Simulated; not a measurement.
**H₂ on a two-dimensional sheet of PtS₂ of the 1H type: a line through a two-coordinate scan**

One line of a two-coordinate grid on H₂ on a two-dimensional sheet of PtS₂ of the 1H type (12 atoms of substrate and one adsorbate in a 2 × 2 cell): height of the H2 axis above the plane of S5 is varied, at distance H13-H14 = 0.919 Å.

Computed with an electronic-structure code (DFT PBE+D3(BJ), scalar-relativistic, plane waves, PAW, unless a step's input says otherwise).

21 further runs of the same task are left out: 1 for a known fault of the program, 20 set aside as unsound or not needed. Runs told in other sessions of the task aren't counted.

**1. The system as given**

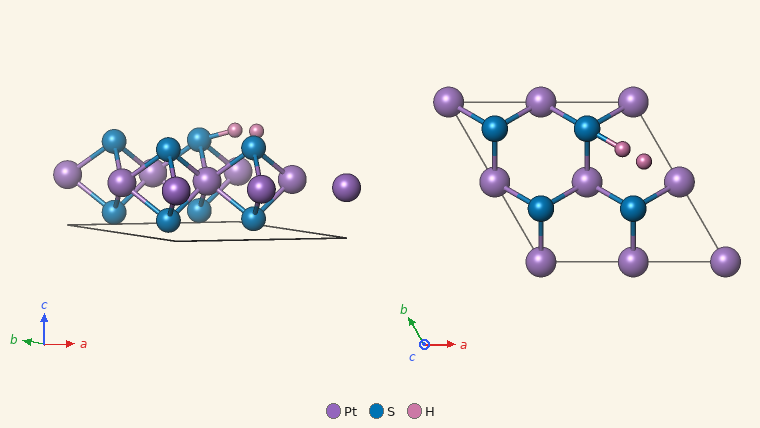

The starting structure, seen from the side (left, normal up) and from above (right) (platinum purple, sulfur blue, hydrogen pink; 1×1 surface cells, with atoms on the cell's edges repeated; the outline under the slab is one cell, and the vacuum is left out).

Coordinates:

```cif
data_structure
_symmetry_space_group_name_H-M 'Cm'
_symmetry_Int_Tables_number 8
_cell_length_a 11.8765
_cell_length_b 6.8569
_cell_length_c 20.8345
_cell_angle_alpha 90.000
_cell_angle_beta 90.000
_cell_angle_gamma 90.000
_cell_volume 1696.69
loop_
_atom_site_label
_atom_site_type_symbol
_atom_site_symmetry_multiplicity
_atom_site_Wyckoff_symbol
_atom_site_fract_x
_atom_site_fract_y
_atom_site_fract_z
_atom_site_occupancy
Pt1 Pt 4 b 0.25000 0.75000 0.26001 1
Pt2 Pt 2 a 0.00000 0.00000 0.26001 1
Pt3 Pt 2 a 0.50000 0.00000 0.26001 1
S1 S 2 a 0.16667 0.00000 0.32804 1
S2 S 4 b 0.91667 0.25000 0.32804 1
S3 S 2 a 0.16667 0.50000 0.32804 1
S4 S 2 a 0.16667 0.00000 0.19199 1
S5 S 4 b 0.91667 0.25000 0.19199 1
S6 S 2 a 0.16667 0.50000 0.19199 1
H1 H 2 a 0.29464 0.50000 0.34964 1
H2 H 2 a 0.37202 0.50000 0.34964 1
```

This is the geometry of the first run shown, built on a cell relaxed beforehand with the same method.

**2. Plan of the line**

Atoms count from 1 in the order of the input.

H2 lies flat over one site of a rigid substrate while its bond length and height are varied.

- distance H13-H14: 8 values from 0.650 to 2.650 Å
- height of the H2 axis above the plane of S5: 9 values from 0.45 to 3.60 Å

Nothing else is relaxed. Points are written as (first, second).

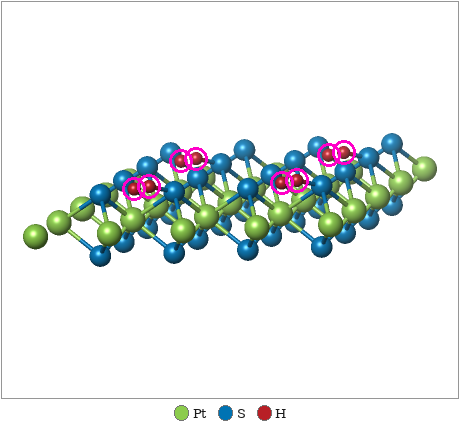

The geometry at (0.919 Å, 0.45 Å). Rings mark the moved atoms.

**3. The run at (0.919 Å, 0.45 Å)**

A dipole layer in the vacuum cancels the field that periodic copies would set up if the slab's two faces differ.

The input, input.yaml:

```yaml
crystal:
  lattice:
    - [6.8569277558, 0.0, 0.0]
    - [-3.4284638779, 5.9382736284, 0.0]
    - [0.0, 0.0, 20.8345022645]
  atoms:
    - { symbol: Pt, position: [0.0, 0.0, 0.2600134653] }
    - { symbol: Pt, position: [0.0, 0.5, 0.2600134653] }
    - { symbol: Pt, position: [0.5, 0.0, 0.2600134653] }
    - { symbol: Pt, position: [0.5, 0.5, 0.2600134653] }
    - { symbol: S, position: [0.1666666667, 0.3333333333, 0.3280377029] }
    - { symbol: S, position: [0.1666666667, 0.8333333333, 0.3280377029] }
    - { symbol: S, position: [0.6666666667, 0.3333333333, 0.3280377029] }
    - { symbol: S, position: [0.6666666667, 0.8333333333, 0.3280377029] }
    - { symbol: S, position: [0.1666666667, 0.3333333333, 0.1919892277] }
    - { symbol: S, position: [0.1666666667, 0.8333333333, 0.1919892277] }
    - { symbol: S, position: [0.6666666667, 0.3333333333, 0.1919892277] }
    - { symbol: S, position: [0.6666666667, 0.8333333333, 0.1919892277] }
    - { symbol: H, position: [0.7946436376, 0.7053563624, 0.349636491] }
    - { symbol: H, position: [0.8720230291, 0.6279769709, 0.349636491] }
basis:
  ecutwfc: 420
kpoints:
  mp_grid: { grid: [6, 6, 1] }
hamiltonian:
  xc: pbe
  pseudopotentials: { kind: paw, paw: { folder: soft_1 } }
  dispersion: d3bj
scf:
  occupations: { method: gaussian, width: 0.1 }
output:
  forces: true
  eigenvalues: true
  write_density: true
  write_potential: true
  elf: true
  volumetric_format: npy
efield:
  axis: 3
  dipole_correction: true
  ramp_width: 0.04
```

Launch:

```bash
$ dft run input.yaml --threads 2 --pin off --max-ram 6144MiB --backend cpu --events-out ev --progress --plain --runs-dir out
```

The program printed (excerpt; [...] marks lines left out):

```text
Warning: RAYON_NUM_THREADS=2 ignored (pool sized by the plan → 2); use --threads N
[...]
Pseudopotentials: kind: paw
Pseudopotential: Pt, paw, valence charge 18, recommended cutoff 420 eV (normal), <dir>
Pseudopotential: S, paw, valence charge 6, recommended cutoff 420 eV (normal), <dir>
Pseudopotential: H, paw, valence charge 1, recommended cutoff 420 eV (normal), <dir>
Functional definition: PBE
[...]
Crystal: 14 atoms, lattice volume = 848.346 Å³
Basis set: ecut = 420 eV, 16605 PW (Γ), exchange–correlation on 96×96×288 points (8 copies of the dense FFT grid, shifted against one another)
Bands: 75, of which v1, the nominal top of the filled ones, is band 61 counted from 1 (60 counted from 0)
Symmetry: 2 space group operations
Space group: Cm (ITA 8), of the structure as read, at distance tolerance 9.5e-5 Å
k-points: 13 of 36 (time reversal used)
[...]
WARN: The input density's exchange-correlation potential varies sharply where the density is thin. Do not read a vacuum level from v_tot or v_xc, or from such a field of the output density. On a cell that repeats whose density bears no net charge and no dipole along the vacuum's axis use [...]
SCF converged after 12 iterations
Free energy (F): -57346.232632 eV
[...]
E sigma→0 (E₀):  -57346.202714 eV
Entropy (-TS):   -0.059835 eV (-4.274 meV/atom)
Fermi energy:    -0.806063 eV
Dipole field:    D = 0.016374 V/Å  (p = 0.076765 e·Å, saw-weighted, corrected)
Work function:   Φ+ = 4.9288 eV   Φ− = 5.2699 eV
Levels:          The Fermi level and band energies are counted from a zero that moves with the ramp; work functions are not
[...]
--- Forces (eV/Å), atoms counted from 1 ---
  atom   1  Pt     0.10075213     0.39730400    -0.26694700
  atom   2  Pt     0.33530261    -0.19358705    -0.44131706
  atom   3  Pt    -0.33196370     0.19165933    -0.18132974
  atom   4  Pt    -0.29369929    -0.28590590    -0.26694700
  atom   5  S     -0.00796772     0.00460016    -0.03825741
  atom   6  S      0.52730663     0.37107446    -0.03419030
  atom   7  S     -0.05770659    -0.64219817    -0.03419030
  atom   8  S     -0.29142124     0.16825213     0.26231920
[...]
--- Band table (eV; the first three rows and the last of 13) ---
[...]
```

Run time: 25 s. Hardware: 2 threads of Intel Xeon 6975P-C (Granite Rapids), shared host; peak memory 1.5 GiB.

From the log: work function 4.93 eV (top face), 5.27 eV (bottom face); dipole along +c 0.077 e·Å per cell.

The maps below are laid out on this run's own conventional cell (a, b, c = 11.877, 6.857, 20.835 Å).

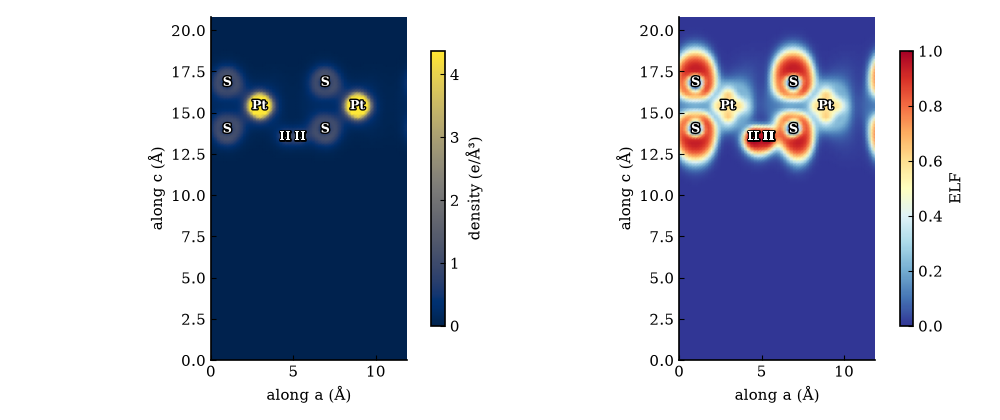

Density (left) and ELF (right) in a lattice plane of the grid's cell (edges 11.88 and 20.83 Å, at 0.250 of the third edge), which holds Pt and S and H. Only atoms in the plane are labelled; the density scale stops at 4.37 e/Å³. Both are smooth fields of the valence electrons: close to the nuclei they are not physical.

The highest ELF values outside the cores: 0.99 at H; 0.94 beside S, off the lines to its neighbours, 0.9 Å from S; 0.87 on the S–Pt line, 0.8 Å from S.

**4. The run at (0.919 Å, 0.77 Å)**

Changes to input.yaml since step 3:

```diff
@@ -18,4 +18,4 @@
     - { symbol: S, position: [0.6666666667, 0.8333333333, 0.1919892277] }
-    - { symbol: H, position: [0.7946436376, 0.7053563624, 0.349636491] }
-    - { symbol: H, position: [0.8720230291, 0.6279769709, 0.349636491] }
+    - { symbol: H, position: [0.7946436376, 0.7053563624, 0.3649956293] }
+    - { symbol: H, position: [0.8720230291, 0.6279769709, 0.3649956293] }
 basis:
@@ -33,6 +33,2 @@
   eigenvalues: true
-  write_density: true
-  write_potential: true
-  elf: true
-  volumetric_format: npy
 efield:
```

Launch:

```bash
$ dft run input.yaml --threads 2 --pin off --max-ram 6144MiB --backend cpu --events-out ev --progress --plain --runs-dir out
```

The program printed:

```text
Warning: RAYON_NUM_THREADS=2 ignored (pool sized by the plan → 2); use --threads N
Engine: dft, x86_64-unknown-linux-gnu
Pseudopotentials: kind: paw
Pseudopotential: Pt, paw, valence charge 18, recommended cutoff 420 eV (normal), <dir>
Pseudopotential: S, paw, valence charge 6, recommended cutoff 420 eV (normal), <dir>
Pseudopotential: H, paw, valence charge 1, recommended cutoff 420 eV (normal), <dir>
Functional definition: PBE
  parameter kappa = 0.804
  parameter beta = 0.06672455060314922
  exchange = pbe_x(kappa = kappa, mu = beta*pi^2/3)
  correlation = pbe_c(beta = beta)
Crystal: 14 atoms, lattice volume = 848.346 Å³
Basis set: ecut = 420 eV, 16605 PW (Γ), exchange–correlation on 96×96×288 points (8 copies of the dense FFT grid, shifted against one another)
Bands: 75, of which v1, the nominal top of the filled ones, is band 61 counted from 1 (60 counted from 0)
Symmetry: 2 space group operations
Space group: Cm (ITA 8), of the structure as read, at distance tolerance 9.5e-5 Å
k-points: 13 of 36 (time reversal used)
Non-local potential: Pt, projectors of the file, l = 0: 3, l = 1: 2, l = 2: 2, l = 3: 1
Non-local potential: S, projectors of the file, l = 0: 2, l = 1: 2, l = 2: 1
Non-local potential: H, projectors of the file, l = 0: 2, l = 1: 1
PAW form: soft (Blöchl's): semilocal exchange-correlation on the pseudo side does not see the compensation charge
PAW one-centre angular grid: Pt, 590 points (default); XC on 64 Gauss nodes
PAW one-centre angular grid: S, 110 points (default); XC on 64 Gauss nodes
PAW one-centre angular grid: H, 110 points (default); XC on 64 Gauss nodes
Initial density: superposition of atomic densities (neutral atoms: chi_scale 0, normalization atom)
Initial wavefunctions: pseudopotential atomic-orbital guess
Functional: x = pbe(κ = 0.804, μ = 0.2195149727645171), c = pbe(β = 0.06672455060314922)
SCF iter   1: F=—  HF=-57351.169443 eV  |F-HF|=—  |Δ(HF+E_count)|=         —  Δρ=4.84e-2  dr2=2.75e1  ethr=3.10e-3  p=0.000 e·Å  D=3.59e-6 V/Å  ΔV_dip=-0.00 eV  dr2_dipole=6.58e-3  V_vac-E_F(+/−)=4.75/4.75 eV  ⟨swp⟩=10.2  Hψ=5262  notcnv=0  defer=2
efield: sawtooth ramp at fractional position 0.7585 (placed from the atoms, in the widest stretch of the axis that holds none; the zero of the levels goes with the place), width 0.0400; the density the first Hamiltonian is built on has a dipole p = 0.000 e·Å; the dipole correction subtracts the counter field D = 3.59e-6 V/Å, which shifts the + side's vacuum level by -0.00 eV against the − side's; the planar-averaged density in the ramp window peaks in size at 5.3e-6 e/Å³
preconditioner: auto → LDOS  [metal: Δε(μ)=0.031 eV  Ē_g=8.221 eV  σ=0.100 eV  W_gap=0.17  n_scr=108 (ndim 8)  ℏωp=12.1 eV  f_vac=0.684  D(μ)=14.02/eV (n_scr^D=64)  β→1.0]
SCF iter   2: F=—  HF=-57347.562393 eV  |F-HF|=—  |Δ(HF+E_count)|=    3.61e0  Δρ=1.67e-2  dr2=4.91e0  ethr=3.10e-3  p=0.078 e·Å  D=1.66e-2 V/Å  ΔV_dip=-0.35 eV  dr2_dipole=2.97e-2  V_vac-E_F(+/−)=4.56/4.90 eV  ⟨swp⟩=3.0  Hψ=2062  notcnv=0  defer=78
SCF iter   3: F=—  HF=-57347.079229 eV  |F-HF|=—  |Δ(HF+E_count)|=   4.83e-1  Δρ=1.25e-2  dr2=1.85e0  ethr=3.10e-3  p=0.081 e·Å  D=1.73e-2 V/Å  ΔV_dip=-0.36 eV  dr2_dipole=1.19e-2  V_vac-E_F(+/−)=4.80/5.16 eV  ⟨swp⟩=3.0  Hψ=2077  notcnv=0  defer=78
SCF iter   4: F=—  HF=-57346.701589 eV  |F-HF|=—  |Δ(HF+E_count)|=   3.78e-1  Δρ=2.92e-3  dr2=2.02e-1  ethr=1.51e-3  p=0.091 e·Å  D=1.95e-2 V/Å  ΔV_dip=-0.41 eV  dr2_dipole=1.74e-3  V_vac-E_F(+/−)=4.76/5.17 eV  ⟨swp⟩=3.0  Hψ=1867  notcnv=0  defer=78
SCF iter   5: F=—  HF=-57346.666645 eV  |F-HF|=—  |Δ(HF+E_count)|=   3.49e-2  Δρ=1.11e-3  dr2=2.07e-2  ethr=1.65e-4  p=0.093 e·Å  D=1.99e-2 V/Å  ΔV_dip=-0.42 eV  dr2_dipole=8.21e-4  V_vac-E_F(+/−)=4.83/5.24 eV  ⟨swp⟩=2.0  Hψ=1439  notcnv=0  defer=78
SCF iter   6: F=—  HF=-57346.665192 eV  |F-HF|=—  |Δ(HF+E_count)|=   1.45e-3  Δρ=3.47e-4  dr2=1.82e-3  ethr=1.70e-5  p=0.092 e·Å  D=1.96e-2 V/Å  ΔV_dip=-0.41 eV  dr2_dipole=4.50e-6  V_vac-E_F(+/−)=4.85/5.26 eV  ⟨swp⟩=2.0  Hψ=1422  notcnv=0  defer=78
SCF iter   7: F=—  HF=-57346.665181 eV  |F-HF|=—  |Δ(HF+E_count)|=   1.15e-5  Δρ=1.67e-4  dr2=4.29e-4  ethr=1.50e-6  p=0.092 e·Å  D=1.96e-2 V/Å  ΔV_dip=-0.41 eV  dr2_dipole=1.47e-7  V_vac-E_F(+/−)=4.85/5.26 eV  ⟨swp⟩=2.7  Hψ=1920  notcnv=0  defer=78
SCF iter   8: F=—  HF=-57346.665171 eV  |F-HF|=—  |Δ(HF+E_count)|=   1.00e-5  Δρ=4.07e-5  dr2=1.49e-5  ethr=3.52e-7  p=0.092 e·Å  D=1.96e-2 V/Å  ΔV_dip=-0.41 eV  dr2_dipole=1.38e-9  V_vac-E_F(+/−)=4.85/5.26 eV  ⟨swp⟩=2.2  Hψ=1513  notcnv=0  defer=78
SCF iter   9: F=—  HF=-57346.664999 eV  |F-HF|=—  |Δ(HF+E_count)|=   1.72e-4  Δρ=1.18e-5  dr2=1.47e-6  ethr=1.22e-8  p=0.092 e·Å  D=1.96e-2 V/Å  ΔV_dip=-0.41 eV  dr2_dipole=5.99e-8  V_vac-E_F(+/−)=4.85/5.26 eV  ⟨swp⟩=2.3  Hψ=1588  notcnv=0  defer=78
SCF iter  10: F=—  HF=-57346.665003 eV  |F-HF|=—  |Δ(HF+E_count)|=   3.95e-6  Δρ=4.38e-6  dr2=1.98e-7  ethr=1.21e-9  p=0.092 e·Å  D=1.96e-2 V/Å  ΔV_dip=-0.41 eV  dr2_dipole=1.53e-9  V_vac-E_F(+/−)=4.85/5.26 eV  ⟨swp⟩=2.1  Hψ=1480  notcnv=0  defer=78
SCF iter  11: F=-57346.665004 eV  HF=-57346.665004 eV  |F-HF|=6.68e-8  |Δ(HF+E_count)|=   8.61e-7  Δρ=1.53e-6  dr2=3.98e-8  ethr=8.20e-11  p=0.092 e·Å  D=1.96e-2 V/Å  ΔV_dip=-0.41 eV  dr2_dipole=2.13e-10  V_vac-E_F(+/−)=4.85/5.26 eV  ⟨swp⟩=19.9  Hψ=5721  notcnv=0
SCF 1 converged in 11 iterations: F = -57346.665004 eV  dr2 = 3.98e-8
SCF converged after 11 iterations
Free energy (F): -57346.665004 eV
Harris-Foulkes:  -57346.665004 eV  (|F-HF|=6.68e-8)
Internal energy: -57346.609461 eV  (E = F + TS)
E sigma→0 (E₀):  -57346.637233 eV
Entropy (-TS):   -0.055543 eV (-3.967 meV/atom)
Fermi energy:    -0.766547 eV
Dipole field:    D = 0.019597 V/Å  (p = 0.091878 e·Å, saw-weighted, corrected)
Work function:   Φ+ = 4.8534 eV   Φ− = 5.2617 eV
Levels:          The Fermi level and band energies are counted from a zero that moves with the ramp; work functions are not
--- Per-component energies (eV) ---
  E_band       = -2687.970096
  E_kinetic    = 3247.519851
  E_local      = -87737.618408  (includes V_loc(G=0)·N_el)
  E_nonlocal   = 1094.433402
  E_hartree    = 41907.568299
  E_xc         = -1650.133571
  E_vxc        = -1759.527529  (∫ρ·V_xc dr)
  E_paw        = -42804.412698  (= ΣΔE_a)
  E_vpaw       = -1348.771823  (= ΣTr[D̂ρ^β])
  E_aug_tail   = 0.002658  (compensation charges beyond the density's cutoff)
  E_efield     = 0.000900  (sawtooth field / dipole correction)
  E_vefield    = 0.836561  (∫n·V_field dr)
  E_ewald      = 28599.641016
  E_disp       = -3.610910  (pairwise vdW)
  E_smearing   = -0.055543  (= −TS)
  E_closure    = -0.000000  (closes the sum)
  Σ components = -57346.665004   (vs F -57346.665004, Δ=0.00e0)
--- Forces (eV/Å), atoms counted from 1 ---
  atom   1  Pt     0.05273609     0.14561080     0.11788085
  atom   2  Pt     0.17110143    -0.09878546    -0.05364651
  atom   3  Pt    -0.24567940     0.14184307     0.02723310
  atom   4  Pt    -0.09973460    -0.11847620     0.11788085
  atom   5  S     -0.01643399     0.00948817    -0.05361925
  atom   6  S      0.63625602     0.39251683    -0.21266248
  atom   7  S     -0.02180154    -0.74727230    -0.21266248
  atom   8  S     -0.33649209     0.19427380     0.05073353
  atom   9  S     -0.01782800     0.01029300     0.01730359
  atom  10  S     -0.11857447    -0.11222741    -0.25134929
  atom  11  S      0.03790456     0.15880221    -0.25134929
  atom  12  S      0.17320302    -0.09999881    -0.33945197
  atom  13  H      0.72079810    -0.41615298     0.50911088
  atom  14  H     -0.93542471     0.54006771     0.53460024
  max |Σ_I F_I| component: 3.04e-5 eV/Å
--- Band table (eV; the first three rows and the last of 13) ---
  k-point 0: bands = ["-100.0489", "-100.0486", "-100.0420", "-99.9793", "-54.4715", "-54.4684", "-54.4681", "-54.3572", "-54.0955", "-54.0910", "-54.0873", "-54.0726", "-54.0604", "-54.0596", "-54.0405", "-54.0334", "-16.2159", "-14.8440", "-14.7518", "-14.7302", "-14.3440", "-13.7856", "-13.7316", "-13.7040", "-9.5898", "-7.9141", "-7.9038", "-7.6646", "-6.8864", "-6.8223", "-6.5470", "-6.3923", "-6.3808", "-6.3753", "-6.3520", "-6.3491", "-6.3477", "-6.2040", "-6.2022", "-5.4737", "-5.4715", "-5.0509", "-4.5323", "-4.4832", "-4.4662", "-3.8969", "-3.8560", "-3.7842", "-3.6384", "-3.6367", "-3.3498", "-2.9321", "-2.7462", "-2.7388", "-2.7238", "-2.5487", "-2.4249", "-2.3769", "-1.8645", "-0.7047", "-0.5580", "-0.1328", "-0.1119", "0.0656", "0.2147", "0.2895", "0.4493", "0.5277", "0.5702", "2.4233", "2.6527", "2.6941", "3.5755", "3.7705", "4.1039"]
  k-point 1: bands = ["-100.0489", "-100.0486", "-100.0420", "-99.9793", "-54.4713", "-54.4686", "-54.4681", "-54.3572", "-54.0946", "-54.0904", "-54.0857", "-54.0728", "-54.0615", "-54.0603", "-54.0415", "-54.0337", "-16.1398", "-14.9206", "-14.8011", "-14.7294", "-14.3166", "-13.8035", "-13.7529", "-13.6988", "-9.5036", "-7.8231", "-7.8099", "-7.5848", "-7.0496", "-6.8948", "-6.6258", "-6.5036", "-6.3845", "-6.3290", "-6.3179", "-6.3105", "-6.1294", "-6.0397", "-5.9679", "-5.5860", "-5.5477", "-5.0590", "-4.6969", "-4.5745", "-4.5096", "-4.1280", "-4.1133", "-4.0570", "-3.6627", "-3.5978", "-3.4125", "-3.0233", "-2.9980", "-2.9016", "-2.4431", "-2.2853", "-2.1906", "-2.0160", "-1.7128", "-0.6998", "-0.5869", "-0.3402", "-0.2306", "0.0102", "0.1074", "0.1606", "0.3416", "0.5110", "0.5647", "2.7979", "2.8841", "2.9359", "3.7062", "3.9582", "4.2227"]
  k-point 2: bands = ["-100.0489", "-100.0487", "-100.0420", "-99.9793", "-54.4707", "-54.4690", "-54.4681", "-54.3572", "-54.0923", "-54.0895", "-54.0812", "-54.0730", "-54.0658", "-54.0606", "-54.0436", "-54.0344", "-15.9268", "-15.1989", "-14.8213", "-14.7406", "-14.2418", "-13.8894", "-13.7602", "-13.6913", "-9.3223", "-7.6178", "-7.5833", "-7.4007", "-7.1843", "-7.1096", "-6.6347", "-6.5234", "-6.4100", "-6.3541", "-6.2069", "-6.1917", "-5.9166", "-5.8469", "-5.7473", "-5.6627", "-5.6076", "-5.2210", "-5.1018", "-5.0019", "-4.6342", "-4.3701", "-4.3383", "-4.2039", "-3.6812", "-3.6718", "-3.5166", "-3.1473", "-3.1202", "-2.9306", "-2.4549", "-1.8319", "-1.7846", "-1.6399", "-1.4677", "-0.8723", "-0.8027", "-0.7364", "-0.3089", "-0.2735", "-0.2205", "0.2048", "0.2864", "0.4343", "0.7744", "3.4321", "3.5335", "3.5494", "4.0177", "4.2493", "4.5288"]
  k-point 12: bands = ["-100.0489", "-100.0486", "-100.0420", "-99.9793", "-54.4705", "-54.4690", "-54.4684", "-54.3572", "-54.0915", "-54.0856", "-54.0786", "-54.0761", "-54.0700", "-54.0607", "-54.0414", "-54.0365", "-15.6732", "-15.4998", "-14.7973", "-14.7689", "-14.1563", "-13.9969", "-13.7219", "-13.7067", "-9.2065", "-7.4829", "-7.4689", "-7.2947", "-7.2103", "-7.1735", "-6.8682", "-6.6395", "-6.3981", "-6.1752", "-6.0460", "-6.0022", "-5.9738", "-5.9714", "-5.6363", "-5.5540", "-5.5132", "-5.4265", "-5.4035", "-5.2803", "-4.6037", "-4.4085", "-4.2110", "-4.0991", "-3.8851", "-3.8381", "-3.6804", "-3.1399", "-3.1045", "-2.8522", "-2.7422", "-1.5105", "-1.4761", "-1.3709", "-1.2483", "-1.1732", "-1.1543", "-0.8143", "-0.6335", "-0.4249", "0.0225", "0.1415", "0.3292", "0.4899", "0.9161", "3.3558", "3.9349", "4.0296", "4.1413", "4.4952", "4.6104"]
```

It took 17 s on 2 threads of Intel Xeon 6975P-C (Granite Rapids), shared host; peak memory 1.4 GiB.

Read from this run: work function 4.85 eV (top face), 5.26 eV (bottom face); dipole along +c 0.092 e·Å per cell.

[end of part 1 of 3]
